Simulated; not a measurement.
# 1T-HgBr2 monolayer in a perpendicular field

What dipole does a perpendicular field induce in the 1T-HgBr2 monolayer, and does the gap follow? A positive field points along +c.

Program: an electronic-structure code. Level of theory: plane-wave DFT, PBE-D3(BJ), built-in PAW. Results are calculated unless marked as measured.

### 1. The structure

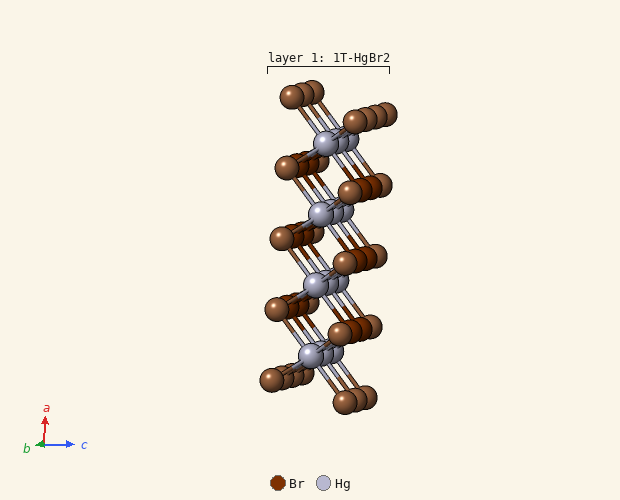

The starting structure, seen from the side, with the c axis across the page (bromine brown, mercury light grey). 3×2×1 cells are drawn. Some periodic images of atoms are drawn too.

The cell holds 3 atoms: 2 Br and 1 Hg. Cell: a = 3.444 Å, b = 3.444 Å, c = 36.844 Å, α = 90.0°, β = 90.0°, γ = 120.0°. Vacuum lies along c.

### 2. Relaxation

The starting cell is a guess, so the in-plane lattice and the atoms are relaxed first, with the slab cut off from its images along the normal.

The input, input.yaml:

```yaml
crystal:
  lattice:
    - [3.443864, 0.0, 0.0]
    - [-1.721932, 2.9824737112, 0.0]
    - [0.0, 0.0, 36.8443343885]
  atoms:
    - { symbol: Br, position: [0.6666666667, 0.3333333333, 0.4600435937] }
    - { symbol: Hg, position: [0.0, 0.0, 0.5] }
    - { symbol: Br, position: [0.3333333333, 0.6666666667, 0.5399564063] }
  periodic: [true, true, false]
kpoints:
  mp_grid: { grid: [12, 12, 1] }
hamiltonian:
  xc: pbe
  dispersion: d3bj
scf:
  occupations: { method: fermi_dirac, width: 0.05 }
  convergence: { dr2_threshold: 1.0e-09 }
relax:
  f_tol: 0.004
  max_steps: 90
  cell: {}
output:
  write_potential: true
  write_density: true
  volumetric_format: npy
```

Run with:

```bash
dft run input.yaml --threads 2 --pin off --max-ram 3072MiB --backend cpu --events-out ev --progress --plain --runs-dir out
```

Numbers of over 12 decimals in the logs are rounded to 6 here.

The program printed:

```text
Warning: relax.cell: scf.convergence.dr2_threshold = 1e-9 eV is looser than the 1.79044839342e-10 eV advised for a relaxation that steers and ends on the stress (1e-10 eV for each atom of the cell: 3, times the square of relax.cell.stress_2d_tol = 0.05 N/m over 12.9 Å (the atoms' height at the walk's start and 5 Å past either face), 3.863e-2 GPa, over a crystal's default 0.05). What an SCF threshold leaves in a stress goes as its square root, and in the free energy as the threshold itself, and one threshold admits the most on a small cell: [figures from the program's tests cut] Set scf.convergence.dr2_threshold to 1.79044839342e-10 eV or tighter. [rest of the remark cut]
Engine: dft, aarch64-unknown-linux-gnu
Pseudopotentials: kind: paw
Pseudopotential: Br, paw, valence charge 7, recommended cutoff 420 eV (normal), Br.paw
Pseudopotential: Hg, paw, valence charge 20, recommended cutoff 420 eV (normal), Hg.paw
Functional definition: PBE
  parameter kappa = 0.804
  parameter beta = 0.066725
  exchange = pbe_x(kappa = kappa, mu = beta*pi^2/3)
  correlation = pbe_c(beta = beta)
Crystal: 3 atoms, lattice volume = 378.437 Å³
Basis set: ecut = 420 eV, 7359 PW (Γ), exchange–correlation on 48×48×500 points (8 copies of the dense FFT grid, shifted against one another)
Bands: 21, of which v1, the nominal top of the filled ones, is band 17 counted from 1 (16 counted from 0)
Symmetry: 12 space group operations
Space group: P-3m1 (ITA 164), of the structure as read, at distance tolerance 7.2e-5 Å
k-points: 19 of 144
Non-local potential: Br, projectors of the file, l = 0: 2, l = 1: 2, l = 2: 2
Non-local potential: Hg, projectors of the file, l = 0: 3, l = 1: 2, l = 2: 2, l = 3: 1
PAW form: soft (Blöchl's): semilocal exchange-correlation on the pseudo side does not see the compensation charge
PAW one-centre angular grid: Br, 110 points (default); XC on 64 Gauss nodes
PAW one-centre angular grid: Hg, 590 points (default); XC on 64 Gauss nodes
Initial density: superposition of atomic densities (neutral atoms: chi_scale 0, normalization atom), corrected by the library's trained network
Initial wavefunctions: pseudopotential atomic-orbital guess
Functional: x = pbe(κ = 0.804, μ = 0.219515), c = pbe(β = 0.066725)
SCF iter   1: F=—  HF=-19378.606324 eV  |F-HF|=—  |Δ(HF+E_count)|=         —  Δρ=1.19e-3  dr2=1.27e-2  ethr=1.77e-3  ⟨swp⟩=20.3  Hψ=4576  notcnv=0
preconditioner: auto → Resta (q_TF=auto, 1.826 Å⁻¹)  ε∞=1.6  [insulator: Δε(μ)=2.350 eV  Ē_g=12.421 eV  σ=0.050 eV  W_gap=1.00  n_scr=20 (ndim 8)  ℏωp=9.7 eV  f_vac=0.811  D(μ)=0.00/eV (n_scr^D=0)  ε∞_Penn≈1.6  vacuum switching on, ρ_ref=1.1e-2 e/Å³]
SCF iter   2: F=—  HF=-19378.607551 eV  |F-HF|=—  |Δ(HF+E_count)|=   1.23e-3  Δρ=5.53e-4  dr2=1.90e-3  ethr=3.74e-5  ⟨swp⟩=3.9  Hψ=1283  notcnv=0
SCF iter   3: F=—  HF=-19378.607337 eV  |F-HF|=—  |Δ(HF+E_count)|=   2.14e-4  Δρ=2.58e-4  dr2=2.15e-4  ethr=5.60e-6  ⟨swp⟩=3.6  Hψ=872  notcnv=0
SCF iter   4: F=—  HF=-19378.607506 eV  |F-HF|=—  |Δ(HF+E_count)|=   1.69e-4  Δρ=4.81e-5  dr2=7.25e-6  ethr=6.33e-7  ⟨swp⟩=3.9  Hψ=1091  notcnv=0
SCF iter   5: F=—  HF=-19378.607550 eV  |F-HF|=—  |Δ(HF+E_count)|=   4.34e-5  Δρ=1.24e-5  dr2=7.35e-7  ethr=2.13e-8  ⟨swp⟩=3.6  Hψ=1029  notcnv=0
SCF iter   6: F=—  HF=-19378.607402 eV  |F-HF|=—  |Δ(HF+E_count)|=   1.47e-4  Δρ=1.95e-6  dr2=1.29e-8  ethr=2.16e-9  ⟨swp⟩=3.3  Hψ=907  notcnv=0
SCF iter   7: F=-19378.607402 eV  HF=-19378.607402 eV  |F-HF|=3.16e-9  |Δ(HF+E_count)|=   6.13e-8  Δρ=4.86e-7  dr2=6.69e-10  ethr=2.94e-12  ⟨swp⟩=15.1  Hψ=4046  notcnv=0
SCF 1 converged in 7 iterations: F = -19378.607402 eV  dr2 = 6.69e-10
  greatest PAW one-centre occupation: 1.000 electrons in one spin orbital (limit 2), on the Hg atom at site 1 (counted from 0), in its partial waves of l = 0
relax step   1: F+E_penalty+E_count = -19378.60740211 eV  Δ(F+E_penalty+E_count) = +0.000e0 eV  max|allowed force component| = 5.354e0 eV/Å  Δτ_max = 0.0000 Å  P = +28.890 N/m  Ω = 378.437 Å³  fix = [c, alpha, beta]  reactions: c +0.000 N/m  (7 SCF iters, accepted)
Crystal: 3 atoms, lattice volume = 389.611 Å³
Basis set: ecut = 420 eV, 7605 PW (Γ), exchange–correlation on 48×48×500 points (8 copies of the dense FFT grid, shifted against one another)
Initial density: handed on by an earlier stage of this run
Initial wavefunctions: those handed on with the density
iter 1 solved again at ethr=7.43e-5 eV; its pass at ethr=3.10e-3 eV (dr2=2.53e-2 eV) is discarded
SCF iter   1: F=—  HF=-19380.451710 eV  |F-HF|=—  |Δ(HF+E_count)|=         —  Δρ=2.44e-3  dr2=2.54e-2  ethr=7.43e-5  ⟨swp⟩=3.2  Hψ=3693  notcnv=0
preconditioner: auto → Resta (q_TF=auto, 1.817 Å⁻¹)  ε∞=1.7  [insulator: Δε(μ)=2.007 eV  Ē_g=11.697 eV  σ=0.050 eV  W_gap=1.00  n_scr=20 (ndim 8)  ℏωp=9.6 eV  f_vac=0.802  D(μ)=0.00/eV (n_scr^D=0)  ε∞_Penn≈1.7  vacuum switching on, ρ_ref=9.9e-3 e/Å³]
SCF iter   2: F=—  HF=-19380.445052 eV  |F-HF|=—  |Δ(HF+E_count)|=   6.66e-3  Δρ=1.06e-3  dr2=3.72e-3  ethr=7.43e-5  ⟨swp⟩=2.5  Hψ=704  notcnv=0
SCF iter   3: F=—  HF=-19380.444665 eV  |F-HF|=—  |Δ(HF+E_count)|=   3.87e-4  Δρ=4.04e-4  dr2=9.55e-4  ethr=1.09e-5  ⟨swp⟩=3.1  Hψ=761  notcnv=0
SCF iter   4: F=—  HF=-19380.444589 eV  |F-HF|=—  |Δ(HF+E_count)|=   7.57e-5  Δρ=1.20e-4  dr2=6.79e-5  ethr=2.81e-6  ⟨swp⟩=3.4  Hψ=745  notcnv=0
SCF iter   5: F=—  HF=-19380.444598 eV  |F-HF|=—  |Δ(HF+E_count)|=   9.28e-6  Δρ=3.79e-5  dr2=4.13e-6  ethr=2.00e-7  ⟨swp⟩=3.3  Hψ=871  notcnv=0
SCF iter   6: F=—  HF=-19380.444594 eV  |F-HF|=—  |Δ(HF+E_count)|=   4.67e-6  Δρ=7.20e-6  dr2=1.41e-7  ethr=1.22e-8  ⟨swp⟩=3.1  Hψ=875  notcnv=0
SCF iter   7: F=—  HF=-19380.444453 eV  |F-HF|=—  |Δ(HF+E_count)|=   1.41e-4  Δρ=1.64e-6  dr2=6.05e-9  ethr=4.15e-10  ⟨swp⟩=3.5  Hψ=980  notcnv=0
SCF iter   8: F=-19380.444453 eV  HF=-19380.444453 eV  |F-HF|=2.66e-10  |Δ(HF+E_count)|=   1.13e-8  Δρ=1.86e-7  dr2=8.43e-11  ethr=2.94e-12  ⟨swp⟩=13.0  Hψ=3570  notcnv=0
SCF 2 converged in 8 iterations: F = -19380.444453 eV  dr2 = 8.43e-11
relax step   2: F+E_penalty+E_count = -19380.44445303 eV  Δ(F+E_penalty+E_count) = -1.837e0 eV  max|allowed force component| = 2.203e0 eV/Å  Δτ_max = 0.1951 Å  P = +15.345 N/m  Ω = 389.611 Å³  energy of the carried Pulay correction = -5.443e-4 eV  fix = [c, alpha, beta]  reactions: c +0.000 N/m  (8 SCF iters, accepted)
Crystal: 3 atoms, lattice volume = 427.928 Å³
Basis set: ecut = 420 eV, 8331 PW (Γ), exchange–correlation on 48×48×500 points (8 copies of the dense FFT grid, shifted against one another)
iter 1 solved again at ethr=3.03e-5 eV; its pass at ethr=3.10e-3 eV (dr2=1.03e-2 eV) is discarded
[...]
relax step   5: F+E_penalty+E_count = -19381.66211069 eV  Δ(F+E_penalty+E_count) = -7.929e-2 eV  max|allowed force component| = 2.218e-2 eV/Å  Δτ_max = 0.0424 Å  P = +0.313 N/m  Ω = 503.306 Å³  energy of the carried Pulay correction = -5.303e-3 eV  fix = [c, alpha, beta]  reactions: c +0.000 N/m  (8 SCF iters, accepted)
relax step   6: F+E_penalty+E_count = -19381.66307111 eV  Δ(F+E_penalty+E_count) = -9.604e-4 eV  max|allowed force component| = 1.512e-3 eV/Å  Δτ_max = 0.0065 Å  P = -0.004 N/m  Ω = 508.252 Å³  energy of the carried Pulay correction = -5.483e-3 eV  fix = [c, alpha, beta]  reactions: c -0.000 N/m  (6 SCF iters, accepted)
relax step   7: F+E_penalty+E_count = -19381.69257836 eV  Δ(F+E_penalty+E_count) = -2.951e-2 eV  max|allowed force component| = 6.080e-4 eV/Å  Δτ_max = 0.0000 Å  P = +0.595 N/m  Ω = 508.252 Å³  fix = [c, alpha, beta]  reactions: c +0.000 N/m  stress off target by 5.95e-1 N/m on what of the cell is left free  SCF on the basis re-selected at this cell (its energy is not comparable with the rows above)  (7 SCF iters)
relax step   8: F+E_penalty+E_count = -19381.69968278 eV  Δ(F+E_penalty+E_count) = -7.104e-3 eV  max|allowed force component| = 1.826e-2 eV/Å  Δτ_max = 0.0188 Å  P = +0.177 N/m  Ω = 519.114 Å³  energy of the carried Pulay correction = -2.727e-4 eV  fix = [c, alpha, beta]  reactions: c +0.000 N/m  (7 SCF iters, accepted)
relax step   9: F+E_penalty+E_count = -19381.70046227 eV  Δ(F+E_penalty+E_count) = -7.795e-4 eV  max|allowed force component| = 4.504e-2 eV/Å  Δτ_max = 0.0261 Å  P = +0.123 N/m  Ω = 525.592 Å³  energy of the carried Pulay correction = -4.340e-4 eV  fix = [c, alpha, beta]  reactions: c +0.000 N/m  (6 SCF iters, accepted)
relax step  10: F+E_penalty+E_count = -19381.70085333 eV  Δ(F+E_penalty+E_count) = -3.911e-4 eV  max|allowed force component| = 1.173e-3 eV/Å  Δτ_max = 0.0077 Å  P = -0.014 N/m  Ω = 526.409 Å³  energy of the carried Pulay correction = -4.543e-4 eV  fix = [c, alpha, beta]  reactions: c -0.000 N/m  (6 SCF iters, accepted)
Basis set: ecut = 420 eV, 10239 PW (Γ), exchange–correlation on 60×60×500 points (8 copies of the dense FFT grid, shifted against one another)
iter 1 solved again at ethr=7.61e-7 eV; its pass at ethr=3.10e-3 eV (dr2=2.59e-4 eV) is discarded
SCF iter   1: F=—  HF=-19381.698475 eV  |F-HF|=—  |Δ(HF+E_count)|=         —  Δρ=8.20e-5  dr2=1.16e-6  ethr=7.61e-7  ⟨swp⟩=5.3  Hψ=5386  notcnv=0
preconditioner: auto → Resta (q_TF=auto, 1.728 Å⁻¹)  ε∞=1.6  [insulator: Δε(μ)=2.103 eV  Ē_g=10.760 eV  σ=0.050 eV  W_gap=1.00  n_scr=20 (ndim 8)  ℏωp=8.3 eV  f_vac=0.809  D(μ)=0.00/eV (n_scr^D=0)  ε∞_Penn≈1.6  vacuum switching on, ρ_ref=8.4e-3 e/Å³]
SCF iter   2: F=—  HF=-19381.700276 eV  |F-HF|=—  |Δ(HF+E_count)|=   1.80e-3  Δρ=4.09e-5  dr2=2.74e-7  ethr=3.41e-9  ⟨swp⟩=3.7  Hψ=1089  notcnv=0
SCF iter   3: F=—  HF=-19381.701223 eV  |F-HF|=—  |Δ(HF+E_count)|=   9.47e-4  Δρ=5.33e-6  dr2=5.47e-8  ethr=8.06e-10  ⟨swp⟩=3.2  Hψ=804  notcnv=0
SCF iter   4: F=—  HF=-19381.701263 eV  |F-HF|=—  |Δ(HF+E_count)|=   3.97e-5  Δρ=8.67e-7  dr2=1.22e-9  ethr=1.61e-10  ⟨swp⟩=3.3  Hψ=847  notcnv=0
iter 5 met the thresholds in force, and the SCF goes on: an eigenvalue changes by 1.09 meV, over its tolerance of 1.08 meV (output.eigenvalues, Limitations)
SCF iter   5: F=-19381.701266 eV  HF=-19381.701266 eV  |F-HF|=4.33e-7  |Δ(HF+E_count)|=   2.87e-6  Δρ=2.46e-7  dr2=1.98e-10  ethr=2.94e-12  ⟨swp⟩=20.7  Hψ=3799  notcnv=0
SCF iter   6: F=-19381.701266 eV  HF=-19381.701266 eV  |F-HF|=1.61e-8  |Δ(HF+E_count)|=   4.17e-7  Δρ=3.77e-8  dr2=8.42e-12  ethr=1.00e-12  ⟨swp⟩=8.8  Hψ=2718  notcnv=0
SCF 11 converged in 6 iterations: F = -19381.701266 eV  dr2 = 8.42e-12
relax step  11: F+E_penalty+E_count = -19381.70126613 eV  Δ(F+E_penalty+E_count) = -4.128e-4 eV  max|allowed force component| = 1.211e-3 eV/Å  Δτ_max = 0.0000 Å  P = -0.018 N/m  Ω = 526.409 Å³  fix = [c, alpha, beta]  reactions: c -0.000 N/m  stress off target by 1.77e-2 N/m on what of the cell is left free  SCF on the basis re-selected at this cell (its energy is not comparable with the rows above)  (6 SCF iters)
basis re-selected at this cell: Δ(F+E_penalty+E_count) = -4.128e-4 eV, ΔP = -0.004 N/m vs the last step (what re-selecting the basis moved, of the pressure what is left beyond the Pulay correction that the steps carried, after the strain that the cell walked since its last selection, with what the two solves' SCF thresholds leave and, on support functions, any second-order correction that the steps lacked; it is no measure of the basis error at this ecutwfc). The dense FFT grid was sized anew with the basis: this SCF ran on 30×30×250 points, the steps before it on 27×27×250, so part of this shift can come from that change (see relax.cell in the input reference). [rest of the remark cut]
WARN: The output density's exchange-correlation potential varies sharply where the density is thin. Do not read a vacuum level from v_tot or v_xc, or from such a field of the output density. On a cell that repeats whose density bears no net charge and no dipole along the vacuum's axis use v_es (v_loc + v_h of the components); under efield.dipole_correction with no amplitude use v_es + v_field, which holds any externa [...]
SCF converged after 6 iterations
an eigenvalue changed by more than its tolerance at an iteration that met the thresholds in force, so the SCF went on 1 time: the last check found none over its tolerance
Free energy (F): -19381.701266 eV
Harris-Foulkes:  -19381.701266 eV  (|F-HF|=1.61e-8)
Internal energy: -19381.701266 eV  (E = F + TS)
E sigma→0 (E₀):  -19381.701266 eV
Fermi energy:    -5.816753 eV
--- Per-component energies (eV) ---
  E_band       = -956.886404
  E_kinetic    = 867.049018
  E_local      = -61430.709085  (includes V_loc(G=0)·N_el)
  E_nonlocal   = 215.406996
  E_hartree    = 30160.566433
  E_xc         = -746.380645
  E_vxc        = -465.521060  (∫ρ·V_xc dr)
  E_paw        = -14438.334475  (= ΣΔE_a)
  E_vpaw       = -464.245971  (= ΣTr[D̂ρ^β])
  E_aug_tail   = 0.000991  (compensation charges beyond the density's cutoff)
  E_ewald      = 25991.308919
  E_disp       = -0.609419  (pairwise vdW)
  E_smearing   = -0.000000  (= −TS)
  E_closure    = -0.000000  (closes the sum)
  Σ components = -19381.701266   (vs F -19381.701266, Δ=0.00e0)
--- Forces (eV/Å), atoms counted from 1 ---
  atom   1  Br     0.00000000    -0.00000000     0.00121052
  atom   2  Hg    -0.00000000    -0.00000000     0.00000000
  atom   3  Br    -0.00000000     0.00000000    -0.00121052
  max |Σ_I F_I| component: 3.70e-17 eV/Å
--- 2D stress c σ (N/m, compression-positive) ---
       -0.017749       0.000000       0.000000
        0.000000      -0.017749       0.000000
        0.000000       0.000000      -0.000000
  P = ½ c Tr σ = -0.0177 N/m
--- Band table (eV; the first three rows and the last of 19) ---
  k-point 0: bands = [... 13 lower, -7.6681, -7.6681, -6.9227, -6.9227, -4.8193, -1.8565 (-1.8565°), -0.3226, -0.3124]
  k-point 1: bands = [... 13 lower, -7.8361, -7.7098, -7.1074, -6.9459, -4.6469, -1.5947 (-1.5947°), -0.3297, -0.2474]
  k-point 2: bands = [... 13 lower, -7.9081, -7.8370, -7.4719, -6.9930, -4.3302, -1.0886 (-1.0886°), -0.3813, -0.0245]
  k-point 18: bands = [... 13 lower, -9.0637, -8.9471, -7.3718, -7.3718, -4.0997, 0.1683, 0.1683, 1.7202]
  ° read free of the cell's end (the report's vacuum.weakly_bound_levels)
--- Relaxed structure (9 steps of the walk, 9 accepted, 2 SCFs on fresh bases) ---
  F+E_penalty+E_count = -19381.70126613 eV   max|allowed force component| = 1.211e-3 eV/Å   (the final SCF, on the basis selected at the relaxed cell)
  cell:  # Å, volume = 526.4087 Å³
    - [4.061728, 0.0, 0]
    - [-2.030864, 3.517560, 0]
    - [0, 0, 36.8443343885]
  atoms:
    - { symbol: Br, position: [0.666667, 0.333333, 0.456320] }
    - { symbol: Hg, position: [0, 0, 0.500000] }
    - { symbol: Br, position: [0.333333, 0.666667, 0.543680] }
```

It took 45 s on 2 threads of Arm Neoverse V2, shared host; peak memory 0.74 GiB; 89 s of CPU time.

The steps of the relaxation:

```csv
step,energy less that of the first step (eV),largest force component (eV/Å),volume (Å³)
1,0.0000,5.3538,378.44
2,-1.8371,2.2030,389.61
3,-2.6642,0.8124,427.93
4,-2.9754,0.2265,468.00
5,-3.0547,0.0222,503.31
6,-3.0557,0.0015,508.25
7*,-3.0852,0.0006,508.25
8,-3.0923,0.0183,519.11
9,-3.0931,0.0450,525.59
10,-3.0935,0.0012,526.41
11*,-3.0939,0.0012,526.41
```

Relaxation steps marked * repeat the geometry before them on a plane-wave basis chosen anew for their cell, so energy and pressure can jump there.

Forces are held to the 12 operations that the run works with; a distortion that breaks them can't arise in this run.

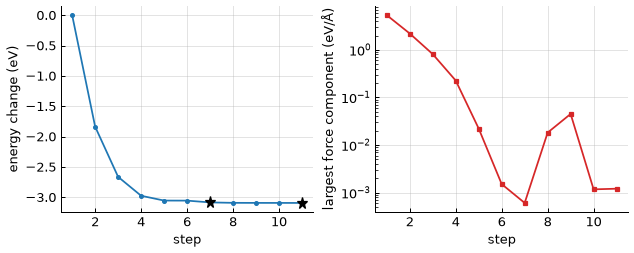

Energy and largest force along the relaxation. Stars mark steps on a basis chosen anew.

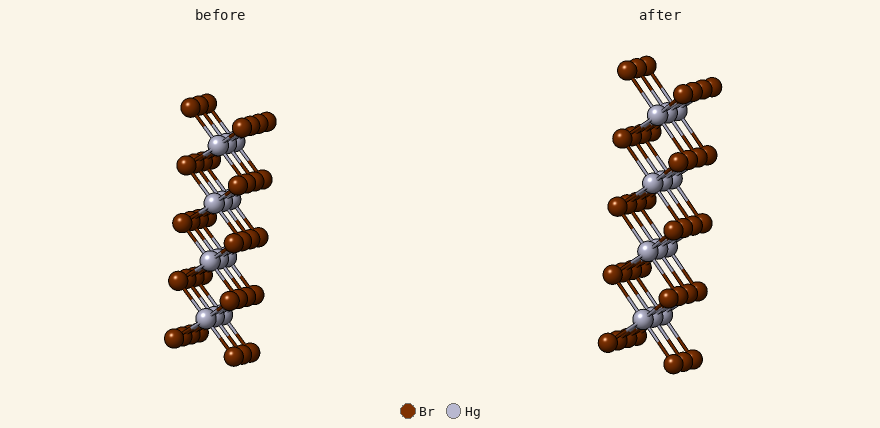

The structure before and after the relaxation, drawn at the same scale.

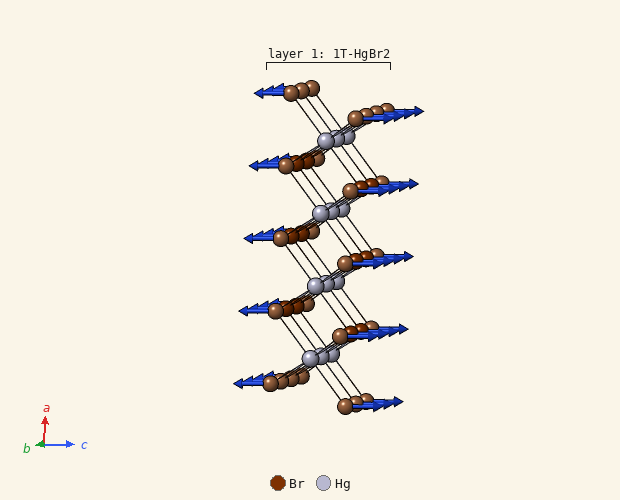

Displacements in the relaxation, exaggerated, measured against the changing cell; the longest in the cell stands for 0.14 Å. 3×2×1 cells are drawn. Some periodic images of atoms are drawn too.

```csv
cell as run,before,after,change
a (Å),3.444,4.062,+17.9 %
b (Å),3.444,4.062,+17.9 %
```

The atoms that moved most (Å, along periodic axes as changes of fractional coordinates times the final cell, across vacuum about the mean position):

```csv
atom,dx,dy,dz,length
Br1,0.000,0.000,-0.137,0.137
Br3,0.000,0.000,0.137,0.137
```

The relaxed structure:

```xyz
3
Lattice="4.0617 0.0000 0.0000 -2.0309 3.5176 0.0000 0.0000 0.0000 36.8443" Properties=species:S:1:pos:R:3
Br    2.0309    1.1725   16.8128
Hg    0.0000    0.0000   18.4222
Br    0.0000    2.3450   20.0315
```

Numbers from this step:

```yaml
gap_on_the_k_mesh: 2.103 eV
```

The lattice constant a goes from 3.444 to 4.062 Å.

[end of part 1 of 2]

[Logs are printed without paths, hosts, clocks, repeated set-up lines and the standing remarks that a program may print on its own settings, such as how far it seeks lower states.]

[Hosts, paths, dates, database ids (printed as entryN), source tags and the programs' standing remarks are cut or masked in the printed files.]

[Maps of the electrostatic potential energy from the program leave out the sawtooth potential of an applied field or a dipole correction, so their vacuum need not be flat; planar profiles and work functions include it.]
